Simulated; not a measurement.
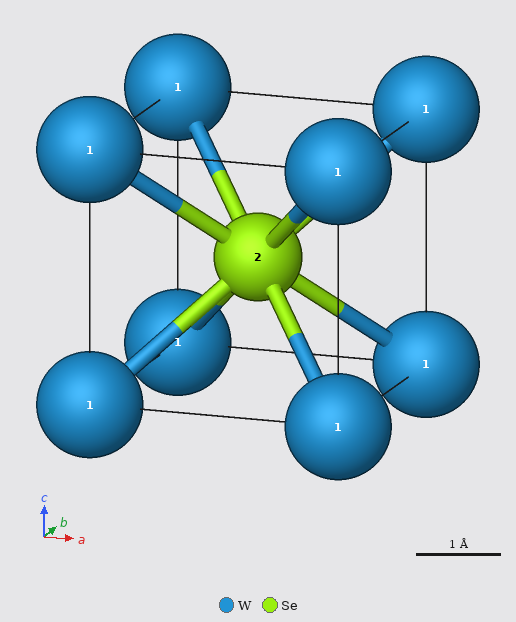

**Figure 1.** The structure (ball-and-stick view of the cell of the calculation, seen slightly off an axis; atoms are numbered from 1 in the order of the input). Near neighbours in the crystal (not all of them lie inside the picture): W has 8 Se at 2.73 Å; Se has 8 W at 2.73 Å.

**Single-point calculation, with input and output: WSe**

System: WSe (Pm-3m, 2 atoms in the cell).
Method: DFT r2SCAN, scalar-relativistic, plane waves, PAW, no spin polarisation.

The structure was built on a prototype by a generator; it need not be a known phase. It belongs to a series of runs on one base structure; here: no spin polarisation. Figures and captions count atoms from 1; the log counts them from 0 in places.

**Input file**
```yaml
crystal:
  lattice:
    - [3.1485687611, 0.0, 0.0]
    - [0.0, 3.1485687611, 0.0]
    - [0.0, 0.0, 3.1485687611]
  atoms:
    - { symbol: W, position: [0.0, 0.0, 0.0] }
    - { symbol: Se, position: [0.5, 0.5, 0.5] }
basis:
  ecutwfc: 500
kpoints:
  mp_grid: { grid: [14, 14, 14] }
hamiltonian:
  xc: r2scan
scf:
  occupations: { method: gaussian, width: 0.1 }
  lower_state_search: "off"
output:
  forces: true
  stress: true
  eigenvalues: true
```

Run as:
```bash
dft run input.yaml --threads 1 --pin off --max-ram 2560MiB --backend cpu --events-out ev --progress --plain --runs-dir out
```

**What the program printed**
```
Engine: dft, aarch64-unknown-linux-gnu
Pseudopotentials: kind: paw
Pseudopotential: W, paw, valence charge 14, recommended cutoff 500 eV (meta_gga), W.paw
Pseudopotential: Se, paw, valence charge 16, recommended cutoff 500 eV (meta_gga), Se.paw
Functional definition: r2SCAN
  parameter k0 = 0.174
  parameter k1 = 0.065
  parameter a1 = 4.9479
  exchange = r2scan_x(k0 = k0, k1 = k1, a1 = a1)
  correlation = r2scan_c
Crystal: 2 atoms, lattice volume = 31.213 Å³
Basis set: ecut = 500 eV, 751 PW (Γ), exchange–correlation on 96×96×96 points (64 copies of the dense FFT grid, shifted against one another)
Bands: 19, of which v1, the nominal top of the filled ones, is band 15 counted from 1 (14 counted from 0)
Symmetry: 48 space group operations
Space group: Pm-3m (ITA 221), of the structure as read, at distance tolerance 3.1e-5 Å
k-points: 120 of 2744
Non-local potential: W, projectors of the file, l = 0: 3, l = 1: 2, l = 2: 2, l = 3: 1
Non-local potential: Se, projectors of the file, l = 0: 2, l = 1: 2, l = 2: 3, l = 3: 1
PAW form: soft (Blöchl's): semilocal exchange-correlation on the pseudo side does not see the compensation charge
PAW frozen core: W, regenerated for the run's functional (the file was generated under x = pbe(κ = 0.804, μ = 0.2195149727645171), c = pbe(β = 0.06672455060314922))
PAW frozen core: Se, regenerated for the run's functional (the file was generated under x = pbe(κ = 0.804, μ = 0.2195149727645171), c = pbe(β = 0.06672455060314922))
PAW one-centre angular grid: W, 590 points (default); XC on 160 Gauss nodes
PAW one-centre angular grid: Se, 590 points (default); XC on 160 Gauss nodes
Initial density: superposition of atomic densities (neutral atoms: chi_scale 0, normalization atom), corrected by the library's trained network
Initial wavefunctions: pseudopotential atomic-orbital guess
Functional: x = r2scan, c = r2scan; τ floored in thin density (d = 2e-4 eV/Å³)
SCF iter   1: F=-15874.230905 eV  HF=-15874.166103 eV  |F-HF|=6.48e-2  |Δ(HF+E_count)|=         —  Δρ=5.74e-3  dr2=4.52e-3  dr2_τ=3.17e-2  ethr=1.77e-3  ⟨swp⟩=5.3  Hψ=10621  notcnv=0
preconditioner: auto → none  [metal: Δε(μ)=0.016 eV  Ē_g=9.278 eV  σ=0.100 eV  W_gap=0.09  n_scr=6 (ndim 8)  ℏωp=23.0 eV  f_vac=0.000  D(μ)=1.49/eV (n_scr^D=18)  sad-step TF]
SCF iter   2: F=-15874.235595 eV  HF=-15874.235093 eV  |F-HF|=5.02e-4  |Δ(HF+E_count)|=   6.90e-2  Δρ=4.59e-3  dr2=3.98e-3  dr2_τ=1.93e-4  ethr=1.51e-5  ⟨swp⟩=2.1  Hψ=5588  notcnv=0  defer=21
SCF iter   3: F=-15874.233800 eV  HF=-15874.237929 eV  |F-HF|=4.13e-3  |Δ(HF+E_count)|=   2.84e-3  Δρ=2.95e-3  dr2=4.72e-3  dr2_τ=3.92e-4  ethr=1.33e-5  ⟨swp⟩=2.0  Hψ=3723  notcnv=0  defer=21
SCF iter   4: F=-15874.236691 eV  HF=-15874.236708 eV  |F-HF|=1.72e-5  |Δ(HF+E_count)|=   1.22e-3  Δρ=6.29e-4  dr2=9.84e-5  dr2_τ=3.30e-5  ethr=1.33e-5  ⟨swp⟩=2.0  Hψ=3378  notcnv=0  defer=21
SCF iter   5: F=-15874.236730 eV  HF=-15874.236729 eV  |F-HF|=1.78e-6  |Δ(HF+E_count)|=   2.08e-5  Δρ=2.19e-4  dr2=1.11e-5  dr2_τ=7.30e-7  ethr=3.28e-7  ⟨swp⟩=2.0  Hψ=3240  notcnv=0  defer=21
SCF iter   6: F=-15874.236734 eV  HF=-15874.236734 eV  |F-HF|=1.81e-7  |Δ(HF+E_count)|=   5.06e-6  Δρ=5.50e-5  dr2=7.32e-7  dr2_τ=2.50e-8  ethr=3.70e-8  ⟨swp⟩=2.0  Hψ=2870  notcnv=0  defer=21
SCF iter   7: F=-15874.236734 eV  HF=-15874.236734 eV  |F-HF|=2.96e-8  |Δ(HF+E_count)|=   4.37e-7  Δρ=1.07e-5  dr2=4.19e-8  dr2_τ=2.71e-9  ethr=3.33e-10  ⟨swp⟩=3.8  Hψ=9449  notcnv=0
SCF 1 converged in 7 iterations: F = -15874.236734 eV  dr2 = 4.19e-8
  greatest PAW one-centre occupation: 1.000 electrons in one spin orbital (limit 2), on the Se atom at site 1 (counted from 0), in its partial waves of l = 2
```

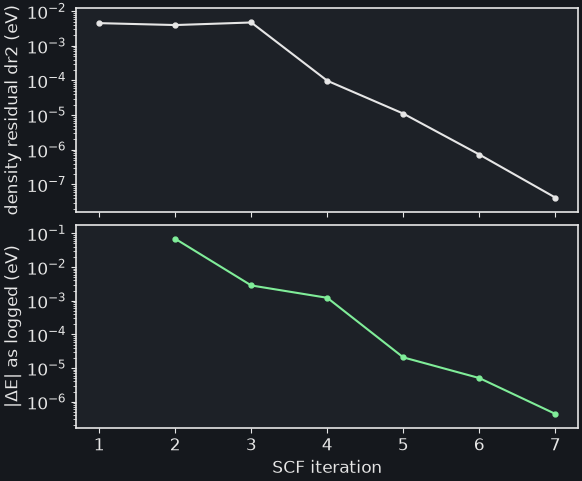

**Figure 2.** Convergence of the self-consistent field: density residual dr2 and size of the energy change against the SCF iteration. The residual falls almost steadily, with no more than small rises.

```
SCF converged after 7 iterations
Free energy (F): -15874.236734 eV
Harris-Foulkes:  -15874.236734 eV  (|F-HF|=2.96e-8)
Internal energy: -15874.229384 eV  (E = F + TS)
E sigma→0 (E₀):  -15874.233059 eV
Entropy (-TS):   -0.007350 eV (-3.675 meV/atom)
Fermi energy:    20.183025 eV
--- Per-component energies (eV) ---
  E_band       = -365.057867
  E_kinetic    = 573.112266
  E_local      = -2395.543058  (includes V_loc(G=0)·N_el)
  E_nonlocal   = -589.469274
  E_hartree    = 1163.171558
  E_xc         = -347.726584
  E_vxc        = -366.661146  (∫ρ·V_xc dr)
  E_paw        = -10521.291900  (= ΣΔE_a)
  E_vpaw       = 68.426541  (= ΣTr[D̂ρ^β])
  E_aug_tail   = -0.000269  (compensation charges beyond the density's cutoff)
  E_vtau       = 18.740471  (kinetic-family band-sum trace: ∫τ·v_τ [+ j·A + Jᵃ·Aᵃ] dr)
  E_ewald      = -3754.129405
  E_core_change = -2.352719  (= ΣΔE_core)
  E_smearing   = -0.007350  (= −TS)
  E_closure    = -0.000000  (closes the sum)
  Σ components = -15874.236734   (vs F -15874.236734, Δ=0.00e0)
--- Forces (eV/Å), atoms counted from 1 ---
  atom   1  W     -0.00000000    -0.00000000     0.00000000
  atom   2  Se     0.00000000    -0.00000000     0.00000000
  max |Σ_I F_I| component: 4.73e-30 eV/Å
--- Stress (GPa, compression-positive) ---
       -3.485195      -0.000000       0.000000
        0.000000      -3.485195      -0.000000
        0.000000      -0.000000      -3.485195
  P = ⅓ Tr σ = -3.4852 GPa (-34.852 kbar)
--- Band table (eV; the first three rows and the last of 120) ---
  k-point 0: bands = ["-56.1084", "-30.2052", "-30.2052", "-30.2020", "-30.2020", "-30.2020", "-19.6447", "-19.6447", "-19.6447", "2.1650", "16.0262", "16.0262", "17.6724", "17.6724", "17.6724", "21.1939", "21.1939", "21.1939", "22.0885"]
  k-point 1: bands = ["-56.1079", "-30.2052", "-30.2048", "-30.2021", "-30.2021", "-30.2020", "-19.6590", "-19.6434", "-19.6434", "2.2404", "15.6324", "16.0683", "17.5372", "17.5372", "17.7196", "21.2132", "21.3723", "21.3723", "22.5580"]
  k-point 2: bands = ["-56.1063", "-30.2051", "-30.2037", "-30.2025", "-30.2025", "-30.2019", "-19.6985", "-19.6395", "-19.6395", "2.4609", "14.5994", "16.1902", "17.2060", "17.2060", "18.0792", "21.2680", "21.8398", "21.8398", "23.5601"]
  k-point 119: bands = ["-56.0758", "-30.2078", "-30.2078", "-30.2078", "-30.1927", "-30.1927", "-19.8423", "-19.8423", "-19.8423", "6.5926", "11.7529", "11.7529", "11.7529", "22.4221", "22.4221", "22.4221", "23.3051", "23.3051", "25.7474"]
```

**Key numbers**

| quantity | value |
| --- | --- |
| outcome | converged |
| space group (tolerance 0.01 Å) | Pm-3m (221) |
| electrons treated | 30 |
| free energy | −15874.2367 eV |
| Fermi energy | 20.183 eV |
| gap on the k-point mesh | none (metallic) |
| pressure | −3.49 GPa |
| largest force (length of the vector) | under 0.001 eV/Å |
| hardware | 1 thread of Arm Neoverse V1, 24 GiB of memory available, shared host |
| wall time | 9.3 s |
| peak memory | 0.42 GiB |

**Remarks**

Spin–orbit coupling is left out, which matters for W.
